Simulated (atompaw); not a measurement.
## P: pseudopotential generation

- system: phosphorus (P, Z = 15), core [Ne], reference valence 3s2 3p2 (an ion of charge +1), valence charge 5.
- method: PAW (atompaw) potential, PBEsol, scalar-relativistic, made with atompaw 4.2.0.5

**Input file**
```
P 15
GGA-PBESOL scalarrelativistic loggrid 1500 logderivrange -4 5 226
3 3 0 0 0 0
3 1 2
0 0 0
c
c
v
c
v
2
1.95 1.80 1.45 1.32
y
2.9
n
y
0.05
n
y
0.15
y
2.35
n
custom polynom gramschmidtortho sinc
3 1 ultrasoft
1.95
1.35
1.95
1.95
1.95
1.95
```

The lines that ask for output files, and the closing END, are left off the end of the input.

Command:
```bash
atompaw < P.input > P.log
```

**Log**
```
 Completed calculations for P (AE)

 Exchange-correlation type: GGA, Perdew-Burke-Ernzerhof modified (PBEsol)

 Radial integration grid is logarithmic
 r0 =   5.3031253E-04 h =   7.9546880E-03   n =      1500 rmax =   8.0000000E+01

 Scalar relativistic calculation

 AEatom converged in  21 iterations
   nz     =  15.00
   delta  =       3.015665939997E-16

 All Electron Orbital energies:
  n  l      occupancy      energy
  1  0      2.0000000E+00 -1.5369372E+02
  2  0      2.0000000E+00 -1.3537726E+01
  3  0      2.0000000E+00 -1.7072392E+00
  2  1      6.0000000E+00 -9.9202875E+00
  3  1      2.0000000E+00 -1.0422558E+00

 Total energy
   Total                    :     -681.91404637775815

 ---
 Completed calculations for P (SC)

 Exchange-correlation type: GGA, Perdew-Burke-Ernzerhof modified (PBEsol)

 Radial integration grid is logarithmic
 r0 =   5.3031253E-04 h =   7.9546880E-03   n =      1500 rmax =   8.0000000E+01

 Scalar relativistic calculation

 SCatom converged in   3 iterations
   nz     =  15.00
   delta  =       3.414005734628E-17

 Valence Electron Orbital energies:
  n  l      occupancy      energy
   3  0      2.0000000E+00 -1.7072392E+00
   3  1      2.0000000E+00 -1.0422558E+00

 Total energy
   Total                    :     -681.91404637856238
   Valence                  :      -53.22445476808549

 PAW parameters:
       lmax =            2
         rc =    1.9637946544945331
        irc =         1034
   rc_shape =    1.8135920031393558
    rc_vloc =    1.4513660152812233
    rc_core =    1.3297224169319994
   Vloc: Non norm-conserving form with l= 3;e=   1.0000E+00
   Projector type: polynomial pseudization + Gram-Schmidt ortho.
   Sinc^2 compensation charge shape zeroed at   1.8136E+00

 Number of basis functions     6
 No.   n  nodes  l      Energy         Cp coeff         Occ
  1    3    2    0   -0.1707239E+01  0.1000000E+01  0.2000000E+01
  2  999    3    0    0.2900000E+01 -0.7745208E-02  0.0000000E+00
  3    3    1    1   -0.1042256E+01  0.1000000E+01  0.2000000E+01
  4  999    2    1    0.5000000E-01  0.5081419E-02  0.0000000E+00
  5  999    0    2    0.1500000E+00  0.1000000E+01  0.0000000E+00
  6  999    1    2    0.2350000E+01  0.2715439E+00  0.0000000E+00

 Eigenvalues of overlap operator (in the basis of projectors):
    1        5.23584322E-02
    2        3.36302101E-01
    3        1.06853829E+00
    4        5.30277677E+00
    5        2.54470989E+01
    6        1.88313356E+04

 Orbital leakage outside PAW augmentation regions
   orb  is_core?  %out_of_sphere
   1 0    T          -0.00
   2 0    T           0.01
   3 0    F          36.92
   2 1    T           0.02
   3 1    F          52.63

 Summary of PAW energies
   Total valence energy     :    -53.22447041979106
   Smooth energy            :      8.36398195924899
   One center               :    -61.58845237904006
   Smooth kinetic           :      4.09922572082103
   Vloc energy              :     -0.99817784448677
   Smooth exch-corr         :     -3.55299910722531
   One-center xc            :    -40.66591186166404
```

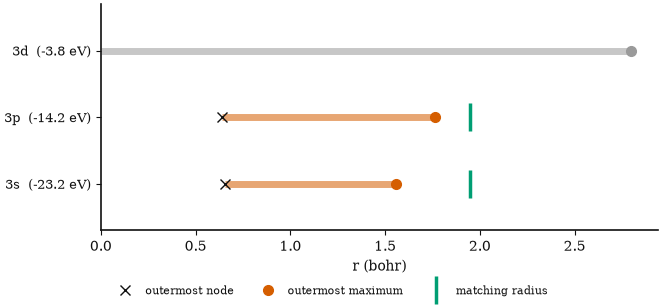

**Figure 1.** Outer shells of the all-electron reference atom: each bar runs from the outermost node (or the nucleus) to the outermost maximum of u(r); the tick is the radius chosen for the pseudo-wave. Shells without a tick have no pseudo-wave of their own. Levels, nodes and maxima are from ld1.x, scalar-relativistic.

- Radii against the shells: 3s: 1.95 bohr, outside the maximum; 3p: 1.95 bohr, outside the maximum.

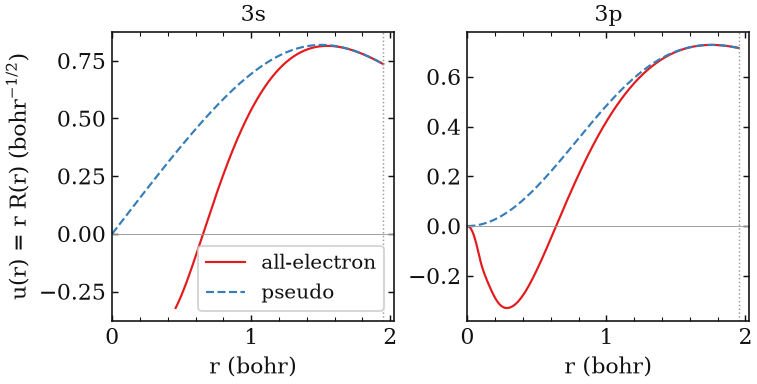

**Figure 2.** Pseudo-waves (dashed) against the all-electron radial functions (solid). Dotted lines mark the matching radii. The innermost oscillations of some all-electron curves aren't drawn. Pseudo-waves: 3s has no node; 3p has no node.

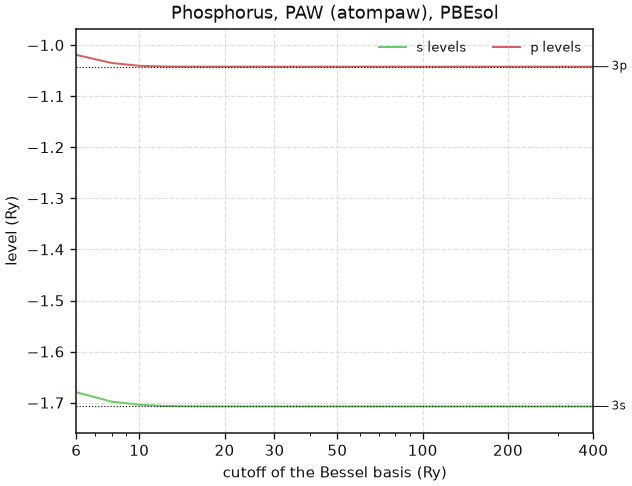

**Figure 3.** The pseudo-atom Hamiltonian at the reference potential is diagonalised in spherical Bessel functions (20 bohr box) up to the cutoff. Curves: the lowest levels of each channel that holds a bound state. Dotted lines: the all-electron valence levels.

- Ghost states: no ghost state below the valence levels in the s, p, d, f channels. The curves of the valence states settle on the dotted lines.
- All-electron valence levels: 3s: -1.71 Ry; 3p: -1.04 Ry.

**Key numbers**

- outcome: generated
- cutoffs needed: 12 Ry and 15 Ry (the cutoffs, on a coarse ladder, from which the occupation-weighted sum of valence levels, in a spherical-Bessel basis at the reference potential, stays within 10 and 1 mRy of its value at 400 Ry); ghost states and empty shells don't enter this sum
- ghost test: no ghost state below the valence levels in the s, p, d, f channels (spherical-Bessel basis up to 400 Ry, 20 bohr box)
- lowest eigenvalue of the overlap operator S in a Bessel basis (separate test): 0.54 (s channel)
- overlap eigenvalues printed by atompaw (projector basis): 0.0524, 0.336, 1.07, 5.3, 25.4, 1.88e+04
- share of each valence orbital outside the PAW sphere: 3s 37 %, 3p 53 %
- range over which the phases arctan(r u′/u) at the test radius agree within 0.05 rad (a looser test near the poles than one of phase shifts): s: over the whole range computed; p: over the whole range computed; d: over the whole range computed
- valence energy, all-electron and PAW: −53.2245 and −53.2245 Ry
- hardware: 1 CPU thread, shared host
- wall time: 1.2 s
